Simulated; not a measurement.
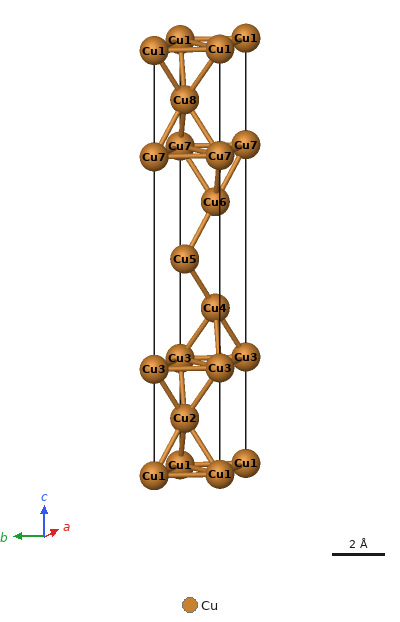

Fig. 1: The structure as given in the input (ball-and-stick view of the cell of the calculation, seen at an oblique angle; atoms are numbered from 1 in the order of the input). Near neighbours in the crystal (not all of them lie inside the picture): Cu has 12 Cu at 2.56 to 2.57 Å.

**Single-point calculation, with input and output: Cu**

- system: Cu (P-6m2, 8 atoms in the cell)
- method: DFT, PBE, plane waves, PAW, no spin polarisation

The structure was built on a prototype by a generator; it need not be a known phase. Figures and captions count atoms from 1; the log counts them from 0 in places.

### Input file
```yaml
crystal:
  lattice:
    - [2.5669756386, 0.0, 0.0]
    - [-1.2834878193, 2.2230661139, 0.0]
    - [0.0, 0.0, 16.7715450595]
  atoms:
    - { symbol: Cu, position: [0.0, 0.0, 0.0] }
    - { symbol: Cu, position: [0.3333333333, 0.6666666667, 0.1253337422] }
    - { symbol: Cu, position: [0.0, 0.0, 0.2502649318] }
    - { symbol: Cu, position: [0.6666666667, 0.3333333333, 0.3749062083] }
    - { symbol: Cu, position: [0.3333333333, 0.6666666667, 0.5] }
    - { symbol: Cu, position: [0.6666666667, 0.3333333333, 0.6250937917] }
    - { symbol: Cu, position: [0.0, 0.0, 0.7497350682] }
    - { symbol: Cu, position: [0.3333333333, 0.6666666667, 0.8746662578] }
basis:
  ecutwfc: 420
kpoints:
  mp_grid: { grid: [18, 18, 3] }
hamiltonian:
  xc: pbe
scf:
  occupations: { method: gaussian, width: 0.1 }
  lower_state_search: "off"
output:
  forces: true
  eigenvalues: true
  stress: true
```

Machine: 1 thread of Intel Xeon @ 2.50GHz (Skylake/Cascade Lake), 189 GiB of memory available, shared host.

Launched with:
```bash
dft run input.yaml --threads 1 --pin off --max-ram 2560MiB --backend cpu --events-out ev --progress --plain --runs-dir out
```

### Output
```
Engine: dft, x86_64-unknown-linux-gnu
Pseudopotentials: kind: paw
Pseudopotential: Cu, paw, valence charge 19, recommended cutoff 420 eV (normal), Cu.paw
Functional definition: PBE
  parameter kappa = 0.804
  parameter beta = 0.06672455060314922
  exchange = pbe_x(kappa = kappa, mu = beta*pi^2/3)
  correlation = pbe_c(beta = beta)
Crystal: 8 atoms, lattice volume = 95.708 Å³
Basis set: ecut = 420 eV, 1899 PW (Γ), exchange–correlation on 36×36×240 points (8 copies of the dense FFT grid, shifted against one another)
Bands: 92, of which v1, the nominal top of the filled ones, is band 76 counted from 1 (75 counted from 0)
Symmetry: 12 space group operations
Space group: P-6m2 (ITA 187), of the structure as read, at distance tolerance 4.6e-5 Å
k-points: 74 of 972 (time reversal used)
Non-local potential: Cu, projectors of the file, l = 0: 3, l = 1: 2, l = 2: 3, l = 3: 1
PAW form: soft (Blöchl's): semilocal exchange-correlation on the pseudo side does not see the compensation charge
PAW one-centre angular grid: Cu, 590 points (default); XC on 64 Gauss nodes
Initial density: superposition of atomic densities (neutral atoms: chi_scale 0, normalization atom), corrected by the library's trained network
Initial wavefunctions: pseudopotential atomic-orbital guess
Functional: x = pbe(κ = 0.804, μ = 0.2195149727645171), c = pbe(β = 0.06672455060314922)
SCF iter   1: F=—  HF=-53001.365350 eV  |F-HF|=—  |Δ(HF+E_count)|=         —  Δρ=2.01e-3  dr2=8.55e-3  ethr=1.77e-3  ⟨swp⟩=5.1  Hψ=21412  notcnv=0  defer=327
preconditioner: auto → Kerker (q_TF=auto, 2.947 Å⁻¹)  [metal: Δε(μ)=0.050 eV  Ē_g=10.702 eV  σ=0.100 eV  W_gap=0.26  n_scr=44 (ndim 8)  ℏωp=35.6 eV  f_vac=0.000  D(μ)=2.74/eV (n_scr^D=12)]
SCF iter   2: F=—  HF=-53001.365740 eV  |F-HF|=—  |Δ(HF+E_count)|=   3.90e-4  Δρ=8.11e-4  dr2=2.83e-3  ethr=5.63e-6  ⟨swp⟩=1.9  Hψ=10393  notcnv=0  defer=351
SCF iter   3: F=—  HF=-53001.365817 eV  |F-HF|=—  |Δ(HF+E_count)|=   7.74e-5  Δρ=5.49e-4  dr2=1.37e-3  ethr=1.86e-6  ⟨swp⟩=1.0  Hψ=6074  notcnv=0  defer=351
SCF iter   4: F=—  HF=-53001.365751 eV  |F-HF|=—  |Δ(HF+E_count)|=   6.57e-5  Δρ=1.35e-4  dr2=9.29e-5  ethr=8.99e-7  ⟨swp⟩=1.0  Hψ=6074  notcnv=0  defer=351
SCF iter   5: F=—  HF=-53001.365793 eV  |F-HF|=—  |Δ(HF+E_count)|=   4.22e-5  Δρ=7.95e-5  dr2=1.43e-5  ethr=6.11e-8  ⟨swp⟩=1.1  Hψ=6314  notcnv=0  defer=351
SCF iter   6: F=—  HF=-53001.365792 eV  |F-HF|=—  |Δ(HF+E_count)|=   1.29e-6  Δρ=3.25e-5  dr2=1.89e-6  ethr=9.39e-9  ⟨swp⟩=2.0  Hψ=8926  notcnv=0  defer=351
SCF iter   7: F=—  HF=-53001.365792 eV  |F-HF|=—  |Δ(HF+E_count)|=   1.02e-7  Δρ=1.33e-5  dr2=7.05e-7  ethr=1.24e-9  ⟨swp⟩=2.0  Hψ=9116  notcnv=0  defer=351
SCF iter   8: F=-53001.365792 eV  HF=-53001.365792 eV  |F-HF|=9.27e-8  |Δ(HF+E_count)|=   1.60e-8  Δρ=5.23e-6  dr2=9.96e-8  ethr=6.58e-11  ⟨swp⟩=7.7  Hψ=30979  notcnv=0
SCF 1 converged in 8 iterations: F = -53001.365792 eV  dr2 = 9.96e-8
  greatest PAW one-centre occupation: 1.000 electrons in one spin orbital (limit 2), on the Cu atom at site 0 (counted from 0), in its partial waves of l = 0
SCF converged after 8 iterations
Free energy (F): -53001.365792 eV
Harris-Foulkes:  -53001.365792 eV  (|F-HF|=9.27e-8)
Internal energy: -53001.352063 eV  (E = F + TS)
E sigma→0 (E₀):  -53001.358928 eV
Entropy (-TS):   -0.013729 eV (-1.716 meV/atom)
Fermi energy:    16.449140 eV
--- Per-component energies (eV) ---
  E_band       = -2910.842966
  E_kinetic    = 2398.377002
  E_local      = -32594.584651  (includes V_loc(G=0)·N_el)
  E_nonlocal   = 3119.484782
  E_hartree    = 14353.011708
  E_xc         = -715.810554
  E_vxc        = -923.693430  (∫ρ·V_xc dr)
  E_paw        = -13303.946999  (= ΣΔE_a)
  E_vpaw       = -3616.454473  (= ΣTr[D̂ρ^β])
  E_aug_tail   = 0.001980  (compensation charges beyond the density's cutoff)
  E_ewald      = -26257.885331
  E_smearing   = -0.013729  (= −TS)
  E_closure    = -0.000000  (closes the sum)
  Σ components = -53001.365792   (vs F -53001.365792, Δ=0.00e0)
--- Forces (eV/Å), atoms counted from 1 ---
  atom   1  Cu     0.00000000     0.00000000     0.00000000
  atom   2  Cu     0.00000000     0.00000000    -0.00010059
  atom   3  Cu     0.00000000     0.00000000    -0.00022216
  atom   4  Cu     0.00000000     0.00000000     0.00032105
  atom   5  Cu     0.00000000     0.00000000     0.00000000
  atom   6  Cu     0.00000000     0.00000000    -0.00032105
  atom   7  Cu    -0.00000000     0.00000000     0.00022216
  atom   8  Cu     0.00000000     0.00000000     0.00010059
  max |Σ_I F_I| component: 2.07e-17 eV/Å
--- Stress (GPa, compression-positive) ---
       -0.003155       0.000000       0.000000
       -0.000000      -0.003155       0.000000
        0.000000       0.000000       0.000010
  P = ⅓ Tr σ = -0.0021 GPa (-0.021 kbar)
--- Band table (eV; the first three rows and the last of 74) ---
  k-point 0: bands = ["-96.0600", "-96.0599", "-96.0517", "-96.0506", "-96.0356", "-96.0310", "-96.0275", "-96.0220", "-53.4723", "-53.4632", "-53.4428", "-53.4157", "-53.4157", "-53.3880", "-53.3880", "-53.3877", "-53.3877", "-53.3826", "-53.3797", "-53.3797", "-53.3780", "-53.3780", "-53.3767", "-53.3648", "-53.3648", "-53.3624", "-53.3624", "-53.3567", "-53.3566", "-53.3566", "-53.3518", "-53.3518", "7.1799", "7.7304", "7.7473", "9.2864", "9.2898", "11.0097", "11.0116", "11.4740", "13.2791", "13.2824", "13.4217", "13.4231", "13.5138", "13.5138", "13.5158", "13.5158", "13.5269", "13.5455", "13.5455", "13.5679", "13.5679", "13.6344", "13.6344", "13.6367", "13.6367", "13.6665", "13.6665", "13.7582", "13.7582", "13.9083", "13.9164", "14.1847", "14.1847", "14.2618", "14.2618", "14.3470", "14.3470", "14.5114", "14.5114", "14.5190", "14.5190", "14.7442", "14.7442", "14.7878", "14.7878", "14.8685", "14.8685", "15.4779", "20.1772", "23.2720", "23.3032", "28.7919", "28.7922", "35.0917", "35.1225", "37.5939", "37.8050", "37.9479", "38.0434", "38.0434"]
  k-point 1: bands = ["-96.0601", "-96.0599", "-96.0517", "-96.0506", "-96.0356", "-96.0310", "-96.0275", "-96.0220", "-53.4716", "-53.4649", "-53.4384", "-53.4272", "-53.4047", "-53.3884", "-53.3880", "-53.3880", "-53.3877", "-53.3877", "-53.3797", "-53.3797", "-53.3781", "-53.3781", "-53.3735", "-53.3648", "-53.3648", "-53.3624", "-53.3624", "-53.3570", "-53.3566", "-53.3566", "-53.3518", "-53.3518", "7.2426", "7.4305", "8.1612", "8.6850", "9.9295", "10.5363", "11.2988", "11.4355", "13.3041", "13.3280", "13.3606", "13.4763", "13.5055", "13.5055", "13.5135", "13.5156", "13.5233", "13.5233", "13.5433", "13.5433", "13.5943", "13.5943", "13.5964", "13.5964", "13.6349", "13.6349", "13.6913", "13.6913", "13.7485", "13.7485", "14.1891", "14.1891", "14.2621", "14.2621", "14.3559", "14.3559", "14.4436", "14.4436", "14.5231", "14.6012", "14.6012", "14.6940", "14.6940", "14.8182", "14.8182", "14.8615", "14.8615", "15.1696", "20.6448", "21.7896", "24.9905", "26.8360", "30.8374", "32.9523", "37.2051", "37.6093", "37.7409", "38.0756", "38.0756", "38.0847"]
  k-point 2: bands = ["-96.0597", "-96.0596", "-96.0515", "-96.0504", "-96.0354", "-96.0307", "-96.0273", "-96.0218", "-53.4714", "-53.4626", "-53.4423", "-53.4161", "-53.4158", "-53.3901", "-53.3899", "-53.3887", "-53.3884", "-53.3840", "-53.3814", "-53.3811", "-53.3803", "-53.3786", "-53.3758", "-53.3668", "-53.3653", "-53.3645", "-53.3630", "-53.3597", "-53.3572", "-53.3559", "-53.3540", "-53.3523", "7.2792", "7.8274", "7.8442", "9.3756", "9.3789", "11.0827", "11.0843", "11.5335", "13.2396", "13.2422", "13.3932", "13.4073", "13.4615", "13.4850", "13.4900", "13.5454", "13.5471", "13.5563", "13.5759", "13.5774", "13.5929", "13.6171", "13.6306", "13.6653", "13.6705", "13.6710", "13.6899", "13.6953", "13.7604", "13.7903", "13.8522", "14.1528", "14.1548", "14.2550", "14.2604", "14.3323", "14.3329", "14.4828", "14.5142", "14.5223", "14.5559", "14.5652", "14.7486", "14.7901", "14.8737", "14.9466", "14.9775", "15.9640", "20.2028", "23.3418", "23.3724", "28.8698", "28.8701", "35.1604", "35.1843", "35.8194", "36.2555", "36.2679", "36.8727", "37.2858"]
  k-point 73: bands = ["-96.0486", "-96.0486", "-96.0423", "-96.0423", "-96.0272", "-96.0182", "-96.0182", "-96.0159", "-53.4512", "-53.4507", "-53.4495", "-53.4481", "-53.4479", "-53.4472", "-53.4378", "-53.4324", "-53.4309", "-53.4301", "-53.4241", "-53.4214", "-53.4214", "-53.4166", "-53.4114", "-53.4082", "-53.4059", "-53.4009", "-53.4000", "-53.3953", "-53.3892", "-53.3863", "-53.3762", "-53.3725", "12.4709", "12.5043", "12.5229", "12.5427", "12.5538", "12.5562", "12.5885", "12.5925", "12.6324", "12.6479", "12.6545", "12.6583", "12.6616", "12.7670", "12.7758", "12.8007", "13.2375", "13.2843", "13.2886", "13.3194", "13.3334", "13.3449", "13.3763", "13.3777", "14.0187", "14.0518", "14.0595", "14.2162", "14.2501", "14.2773", "14.3990", "14.5807", "14.7398", "14.7493", "14.7836", "14.7852", "14.7891", "14.8281", "14.8449", "14.8703", "19.6149", "19.6911", "19.7386", "19.8468", "19.9432", "19.9473", "20.1930", "20.2846", "20.3167", "20.8640", "21.1554", "21.4251", "22.0642", "22.6351", "22.8910", "23.9173", "23.9520", "24.2267", "25.3030", "25.6072"]
```

### Summary

| quantity | value |
| --- | --- |
| outcome | converged |
| space group (tolerance 0.01 Å) | P-6m2 (187) |
| electrons treated | 152 |
| free energy | −53001.3658 eV |
| Fermi energy | 16.449 eV |
| gap on the k-point mesh | none (metallic) |
| pressure | 0.00 GPa |
| largest force (length of the vector) | under 0.001 eV/Å |
| wall time | 2 min |
| peak memory | 0.7 GiB |

### Remarks

Settings chosen away from the usual ones: scf.lower_state_search set to off.
